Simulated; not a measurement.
## Nudged elastic band, with input and output: C₃H₆OSi (part 1 of 2)

- system: C₃H₆OSi
- method: RKS B3LYP-D4/6-31G

It belongs to a series of runs on one base structure; here: band between the two ends. Figures and captions count atoms from 1; the log counts them from 0 in places.

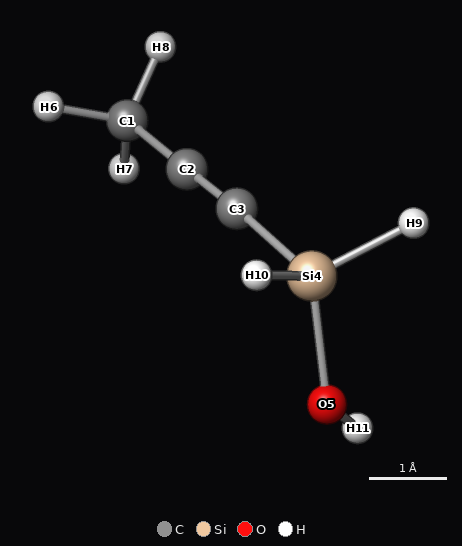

*The structure as given in the input (ball-and-stick view, seen at a tilt; atoms are numbered from 1 in the order of the input).*

Bond lengths as drawn: C–C 1.22 to 1.46 Å, C–H 1.10 Å, C–Si 1.84 Å, H–O 0.97 Å, H–Si 1.49 to 1.50 Å and O–Si 1.73 Å.

### Results in brief

| quantity | value |
| --- | --- |
| outcome | converged |
| highest image above the start | 3.049 eV |
| highest image above the end | 1.735 eV |
| hardware | 1 thread of Arm Neoverse V2, 24 GiB of memory available, shared host |
| wall time | 12 min |
| peak memory | 0.14 GiB |

Whether the highest image is a saddle point, and of what order, was not checked.

### Input file
```yaml
crystal:
  periodic: [false, false, false]
  atoms:
    - { symbol: C, position_ang: [-0.331501, -1.87236, 1.653854] }
    - { symbol: C, position_ang: [-0.04823, -0.721841, 0.803637] }
    - { symbol: C, position_ang: [0.201134, 0.250673, 0.107133] }
    - { symbol: Si, position_ang: [0.527561, 1.663563, -1.03348] }
    - { symbol: O, position_ang: [0.022212, 1.327029, -2.653871] }
    - { symbol: H, position_ang: [0.580797, -2.438915, 1.875093] }
    - { symbol: H, position_ang: [-1.037267, -2.558414, 1.169981] }
    - { symbol: H, position_ang: [-0.772451, -1.563899, 2.609275] }
    - { symbol: H, position_ang: [-0.180586, 2.87192, -0.483723] }
    - { symbol: H, position_ang: [1.99298, 1.911369, -1.154437] }
    - { symbol: H, position_ang: [-0.889251, 1.073675, -2.872863] }
basis:
  gaussian: { orbitals: "6-31G" }
hamiltonian:
  xc: b3lyp
  dispersion: d4
neb:
  order_check: false
  images: 7
  f_tol: 0.05
  max_iterations: 56
  final_atoms:
    - { symbol: C, position_ang: [-0.15796606, -1.29675481, 1.12599952] }
    - { symbol: C, position_ang: [-0.2200511, 0.14822261, 0.94887944] }
    - { symbol: C, position_ang: [-0.27795525, 1.3682687, 0.79153449] }
    - { symbol: Si, position_ang: [0.96133881, 1.36844101, -1.23303123] }
    - { symbol: O, position_ang: [-0.26482102, 1.00396947, -2.43248567] }
    - { symbol: H, position_ang: [0.87348046, -1.63911545, 1.26229645] }
    - { symbol: H, position_ang: [-0.5745116, -1.82163376, 0.25879892] }
    - { symbol: H, position_ang: [-0.73761527, -1.59787842, 2.00901348] }
    - { symbol: H, position_ang: [-0.54288255, 2.38313954, 0.98754379] }
    - { symbol: H, position_ang: [1.51784975, -0.08384411, -0.97020897] }
    - { symbol: H, position_ang: [-0.51146816, 0.10998521, -2.72774122] }
  initial_path:
    images:
      - { positions_ang: [[-0.331501, -1.87236, 1.653854], [-0.04823, -0.721841, 0.803637], [0.201134, 0.250673, 0.107133], [0.527561, 1.663563, -1.03348], [0.022212, 1.327029, -2.653871], [0.580797, -2.438915, 1.875093], [-1.037267, -2.558414, 1.169981], [-0.772451, -1.563899, 2.609275], [-0.180586, 2.87192, -0.483723], [1.99298, 1.911369, -1.154437], [-0.889251, 1.073675, -2.872863]] }
      - { positions_ang: [[-0.33103165, -1.84363933, 1.64000328], [-0.05198395, -0.68491379, 0.78374995], [0.19323277, 0.28002489, 0.0818101], [0.56518677, 1.7037243, -1.048895], [-0.02094145, 1.41117456, -2.6350356], [0.5681243, -2.39274248, 1.86622214], [-1.03887949, -2.51702505, 1.1511003], [-0.77920359, -1.51262932, 2.58526975], [-0.20828238, 2.56634378, -0.39853673], [2.01144072, 1.90897475, -1.1905905], [-0.84226405, 1.02350769, -2.81449869]] }
      - { positions_ang: [[-0.33056229, -1.81491866, 1.62615255], [-0.05573789, -0.64798658, 0.7638629], [0.18533154, 0.30937677, 0.05648721], [0.60281253, 1.74388559, -1.06431001], [-0.06409489, 1.49532013, -2.6162002], [0.5554516, -2.34656996, 1.85735128], [-1.04049199, -2.47563609, 1.13221959], [-0.78595619, -1.46135965, 2.5612645], [-0.23597877, 2.26076756, -0.31335046], [2.02990144, 1.9065805, -1.226744], [-0.7952771, 0.97334038, -2.75613437]] }
      - { positions_ang: [[-0.33009294, -1.78619799, 1.61230183], [-0.05949184, -0.61105937, 0.74397585], [0.17743032, 0.33872866, 0.03116431], [0.6404383, 1.78404689, -1.07972501], [-0.10724834, 1.57946569, -2.5973648], [0.5427789, -2.30039744, 1.84848043], [-1.04210448, -2.43424714, 1.11333889], [-0.79270878, -1.41008997, 2.53725925], [-0.26367515, 1.95519134, -0.22816419], [2.04836216, 1.90418626, -1.2628975], [-0.74829015, 0.92317307, -2.69777006]] }
      - { positions_ang: [[-0.32962358, -1.75747732, 1.5984511], [-0.06324578, -0.57413216, 0.7240888], [0.16952909, 0.36808054, 0.00584142], [0.67806407, 1.82420819, -1.09514001], [-0.15040179, 1.66361126, -2.5785294], [0.5301062, -2.25422493, 1.83960957], [-1.04371698, -2.39285819, 1.09445818], [-0.79946137, -1.3588203, 2.513254], [-0.29137153, 1.64961512, -0.14297792], [2.06682288, 1.90179201, -1.299051], [-0.7013032, 0.87300577, -2.63940574]] }
      - { positions_ang: [[-0.2867092, -1.64229669, 1.48033821], [-0.10244711, -0.39354347, 0.78028646], [0.057658, 0.61812758, 0.20226469], [0.74888275, 1.71026639, -1.12961282], [-0.1790066, 1.49870081, -2.54201847], [0.61594977, -2.10044756, 1.69528129], [-0.92641563, -2.25005208, 0.88554337], [-0.78399985, -1.41858483, 2.38719387], [-0.35424929, 1.83299623, 0.13965251], [1.9295796, 1.40538298, -1.21684049], [-0.65384444, 0.68225063, -2.66148961]] }
      - { positions_ang: [[-0.24379482, -1.52711606, 1.36222531], [-0.14164844, -0.21295477, 0.83648412], [-0.05421308, 0.86817462, 0.39868796], [0.81970144, 1.5963246, -1.16408562], [-0.2076114, 1.33379037, -2.50550753], [0.70179333, -1.94667019, 1.55095301], [-0.80911429, -2.10724598, 0.67662855], [-0.76853832, -1.47834936, 2.26113374], [-0.41712704, 2.01637733, 0.42228294], [1.79233631, 0.90897395, -1.13462999], [-0.60638568, 0.49149549, -2.68357348]] }
      - { positions_ang: [[-0.20088044, -1.41193543, 1.24411242], [-0.18084977, -0.03236608, 0.89268178], [-0.16608417, 1.11822166, 0.59511122], [0.89052013, 1.4823828, -1.19855843], [-0.23621621, 1.16887992, -2.4689966], [0.78763689, -1.79289282, 1.40662473], [-0.69181294, -1.96443987, 0.46771374], [-0.75307679, -1.53811389, 2.13507361], [-0.4800048, 2.19975843, 0.70491336], [1.65509303, 0.41256492, -1.05241948], [-0.55892692, 0.30074035, -2.70565735]] }
      - { positions_ang: [[-0.15796606, -1.29675481, 1.12599952], [-0.2200511, 0.14822261, 0.94887944], [-0.27795525, 1.3682687, 0.79153449], [0.96133881, 1.36844101, -1.23303123], [-0.26482102, 1.00396947, -2.43248567], [0.87348046, -1.63911545, 1.26229645], [-0.5745116, -1.82163376, 0.25879892], [-0.73761527, -1.59787842, 2.00901348], [-0.54288255, 2.38313954, 0.98754379], [1.51784975, -0.08384411, -0.97020897], [-0.51146816, 0.10998521, -2.72774122]] }
```

Launch command:
```bash
dft run input.yaml --threads 1 --pin off --max-ram 2048MiB --backend cpu --events-out ev --progress --plain --runs-dir out
```

### What the program printed
```
Engine: dft, aarch64-unknown-linux-gnu
Functional definition: B3LYP
  parameter a0 = 0.2
  parameter ax = 0.72
  parameter ac = 0.81
  exchange = (1 - a0 - ax)*slater_x + ax*b88_x + a0*exact_x
  correlation = (1 - ac)*vwn_rpa_c + ac*lyp_c
851 factors; integrals over basis functions are off by at most 1.6e-4 eV
mean field evaluation 1: about -13122.2761 eV, gradient 6.2e1 eV
mean field evaluation 2: about -13111.6211 eV, gradient 9.6e1 eV
mean field evaluation 4: about -13130.4289 eV, gradient 3.0e0 eV
mean field evaluation 8: about -13130.4892 eV, gradient 1.5e-1 eV
mean field evaluation 16: about -13130.4893 eV, gradient 1.2e-5 eV
mean field -13130.48928129 eV, -482.5365809221 hartree, gradient 1.2e-5 eV, S^2 0.000000; 0 other end points of the search recorded, 0 dependent functions left out
the calculation of the forces begins
reference -13130.48953196 eV, -482.5365901339 hartree; 23, 23 occupied and 38, 38 virtual orbitals, 851 factors
851 factors; integrals over basis functions are off by at most 1.7e-4 eV
mean field evaluation 32: about -13129.1123 eV, gradient 2.8e-5 eV
mean field -13129.11227739 eV, -482.4859769620 hartree, gradient 2.8e-5 eV, S^2 0.000000; 0 other end points of the search recorded, 0 dependent functions left out
[... from here on the field's lines of each further geometry are left out, up to the last ...]
NEB iter   1: max|band force component| = 9.859e0 eV/Å  barrier→ = 5.6607 eV  barrier← = 4.3465 eV  Δτ_max = 0.1985 Å  (240 SCF iters)
NEB iter   2: max|band force component| = 3.952e0 eV/Å  barrier→ = 3.7894 eV  barrier← = 2.4751 eV  Δτ_max = 0.1994 Å  (211 SCF iters)
NEB iter   3: max|band force component| = 3.091e0 eV/Å  barrier→ = 3.4747 eV  barrier← = 2.1605 eV  Δτ_max = 0.1995 Å  (212 SCF iters)
NEB iter   4: max|band force component| = 2.088e0 eV/Å  barrier→ = 3.0992 eV  barrier← = 1.7850 eV  Δτ_max = 0.2000 Å  (219 SCF iters)
NEB iter   5: max|band force component| = 3.585e0 eV/Å  barrier→ = 3.3879 eV  barrier← = 2.0736 eV  Δτ_max = 0.0994 Å  (210 SCF iters)
NEB iter   6: max|band force component| = 1.448e0 eV/Å  barrier→ = 3.4456 eV  barrier← = 2.1314 eV  Δτ_max = 0.1994 Å  (213 SCF iters)
NEB iter   7: max|band force component| = 2.317e0 eV/Å  barrier→ = 3.2660 eV  barrier← = 1.9517 eV  Δτ_max = 0.1040 Å  (219 SCF iters)
NEB iter   8: max|band force component| = 2.028e0 eV/Å  barrier→ = 2.9874 eV  barrier← = 1.6731 eV  Δτ_max = 0.1013 Å  (211 SCF iters)
NEB iter   9: max|band force component| = 2.277e0 eV/Å  barrier→ = 2.6462 eV  barrier← = 1.3319 eV  Δτ_max = 0.0504 Å  (208 SCF iters)
NEB iter  10: max|band force component| = 1.816e0 eV/Å  barrier→ = 2.4189 eV  barrier← = 1.1047 eV  Δτ_max = 0.0502 Å  (213 SCF iters)
NEB iter  11: max|band force component| = 5.348e-1 eV/Å  barrier→ = 2.3371 eV  barrier← = 1.0229 eV  Δτ_max = 0.1008 Å  (216 SCF iters)
NEB iter  12: max|band force component| = 1.209e0 eV/Å  barrier→ = 2.4649 eV  barrier← = 1.1506 eV  Δτ_max = 0.0510 Å  (212 SCF iters)
NEB iter  13: max|band force component| = 7.506e-1 eV/Å  barrier→ = 2.2500 eV  barrier← = 0.9357 eV  Δτ_max = 0.0502 Å  (216 SCF iters)
NEB iter  14: max|band force component| = 1.327e0 eV/Å  barrier→ = 2.1405 eV  barrier← = 0.8263 eV  CI = image 4  Δτ_max = 0.1012 Å  (215 SCF iters)
NEB iter  15: max|band force component| = 1.030e0 eV/Å  barrier→ = 2.3095 eV  barrier← = 0.9953 eV  CI = image 4  Δτ_max = 0.0998 Å  (215 SCF iters)
NEB iter  16: max|band force component| = 1.239e0 eV/Å  barrier→ = 2.5557 eV  barrier← = 1.2415 eV  CI = image 4  Δτ_max = 0.1011 Å  (218 SCF iters)
NEB iter  17: max|band force component| = 1.453e0 eV/Å  barrier→ = 2.7847 eV  barrier← = 1.4704 eV  CI = image 4  Δτ_max = 0.1004 Å  (212 SCF iters)
NEB iter  18: max|band force component| = 1.372e0 eV/Å  barrier→ = 2.9213 eV  barrier← = 1.6071 eV  CI = image 4  Δτ_max = 0.1005 Å  (201 SCF iters)
NEB iter  19: max|band force component| = 1.015e0 eV/Å  barrier→ = 3.0478 eV  barrier← = 1.7336 eV  CI = image 4  Δτ_max = 0.1958 Å  (217 SCF iters)
NEB iter  20: max|band force component| = 1.601e0 eV/Å  barrier→ = 3.1753 eV  barrier← = 1.8611 eV  CI = image 4  Δτ_max = 0.1008 Å  (215 SCF iters)
NEB iter  21: max|band force component| = 3.664e-1 eV/Å  barrier→ = 3.0836 eV  barrier← = 1.7693 eV  CI = image 4  Δτ_max = 0.1997 Å  (198 SCF iters)
NEB iter  22: max|band force component| = 3.128e0 eV/Å  barrier→ = 3.0711 eV  barrier← = 1.7569 eV  CI = image 4  Δτ_max = 0.0995 Å  (214 SCF iters)
NEB iter  23: max|band force component| = 4.057e-1 eV/Å  barrier→ = 3.0601 eV  barrier← = 1.7458 eV  CI = image 4  Δτ_max = 0.2000 Å  (202 SCF iters)
NEB iter  24: max|band force component| = 8.288e-1 eV/Å  barrier→ = 3.0522 eV  barrier← = 1.7380 eV  CI = image 4  Δτ_max = 0.1030 Å  (211 SCF iters)
NEB iter  25: max|band force component| = 4.106e-1 eV/Å  barrier→ = 3.0507 eV  barrier← = 1.7365 eV  CI = image 4  Δτ_max = 0.1025 Å  (201 SCF iters)
NEB iter  26: max|band force component| = 4.326e-1 eV/Å  barrier→ = 3.0500 eV  barrier← = 1.7358 eV  CI = image 4  Δτ_max = 0.0506 Å  (199 SCF iters)
NEB iter  27: max|band force component| = 2.454e-1 eV/Å  barrier→ = 3.0496 eV  barrier← = 1.7353 eV  CI = image 4  Δτ_max = 0.1013 Å  (202 SCF iters)
NEB iter  28: max|band force component| = 7.883e-1 eV/Å  barrier→ = 3.0495 eV  barrier← = 1.7352 eV  CI = image 4  Δτ_max = 0.0504 Å  (188 SCF iters)
NEB iter  29: max|band force component| = 3.985e-1 eV/Å  barrier→ = 3.0494 eV  barrier← = 1.7352 eV  CI = image 4  Δτ_max = 0.0501 Å  (181 SCF iters)
NEB iter  30: max|band force component| = 8.669e-1 eV/Å  barrier→ = 3.0494 eV  barrier← = 1.7352 eV  CI = image 4  Δτ_max = 0.0252 Å  (177 SCF iters)
NEB iter  31: max|band force component| = 1.612e-1 eV/Å  barrier→ = 3.0494 eV  barrier← = 1.7352 eV  CI = image 4  Δτ_max = 0.0504 Å  (173 SCF iters)
NEB iter  32: max|band force component| = 3.069e-1 eV/Å  barrier→ = 3.0494 eV  barrier← = 1.7352 eV  CI = image 4  Δτ_max = 0.0251 Å  (176 SCF iters)
NEB iter  33: max|band force component| = 2.264e-1 eV/Å  barrier→ = 3.0494 eV  barrier← = 1.7352 eV  CI = image 4  Δτ_max = 0.0250 Å  (176 SCF iters)
NEB iter  34: max|band force component| = 1.449e-1 eV/Å  barrier→ = 3.0494 eV  barrier← = 1.7352 eV  CI = image 4  Δτ_max = 0.0125 Å  (173 SCF iters)
NEB iter  35: max|band force component| = 1.101e-1 eV/Å  barrier→ = 3.0494 eV  barrier← = 1.7352 eV  CI = image 4  Δτ_max = 0.0125 Å  (165 SCF iters)
NEB iter  36: max|band force component| = 7.610e-2 eV/Å  barrier→ = 3.0494 eV  barrier← = 1.7352 eV  CI = image 4  Δτ_max = 0.0126 Å  (166 SCF iters)
```
